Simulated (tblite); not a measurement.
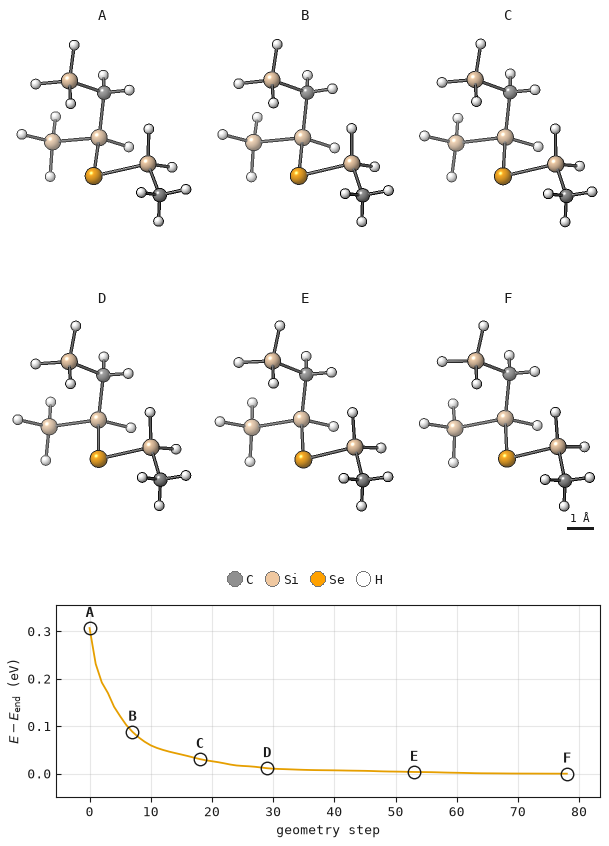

Frames of a relaxation of C$_{2}$H$_{14}$SeSi$_{4}$, marked on the history of the run. Style: ball-and-stick. Shown from a free direction.

All numbers below come from GFN2-xTB geometry optimisation, gas phase (tblite). 

### Describe the path.

The energy falls by 0.307 eV in 78 geometry steps. The largest move after the best rigid fit is that of an H atom, 0.38 Å. By element the largest moves are H 0.38 Å, Se 0.35 Å, Si 0.20 Å, C 0.12 Å. Some distances before and after: Si–Si 2.243 → 2.323 Å, C–Si 1.868 → 1.905 Å, C–H 1.115 → 1.087 Å, Se–Si 2.303 → 2.331 Å. Bond angles that change, for instance: Si–Se–Si 90.9° → 102.5°, Si–Si–H 108.2° → 115.7°, Se–Si–H 108.9° → 102.5°. Cost: 0.9 s on 1 thread of Arm Neoverse V2, on a shared host. From step 0 to 7: an H atom moves most (0.12 Å), energy −0.219 eV. From step 7 to 18: an H atom moves most (0.13 Å), energy −0.058 eV. From step 18 to 29: an H atom moves most (0.12 Å), energy −0.019 eV. From step 29 to 53: an H atom moves most (0.11 Å), energy −0.008 eV. From step 53 to 78: an H atom moves most (0.13 Å), energy −0.004 eV.

```
step  E − E(0), eV
   0        0.0000
   1       -0.0756
   2       -0.1148
   3       -0.1370
   4       -0.1659
   5       -0.1859
   6       -0.2045
   7       -0.2187
   8       -0.2303
   9       -0.2397
  10       -0.2473
  14       -0.2636
  17       -0.2730
  21       -0.2828
  24       -0.2897
  28       -0.2939
  31       -0.2971
  35       -0.2989
  39       -0.2998
  42       -0.3005
  46       -0.3014
  49       -0.3025
  53       -0.3034
  57       -0.3043
  60       -0.3051
  64       -0.3062
  67       -0.3065
  71       -0.3068
  74       -0.3069
  78       -0.3070
```
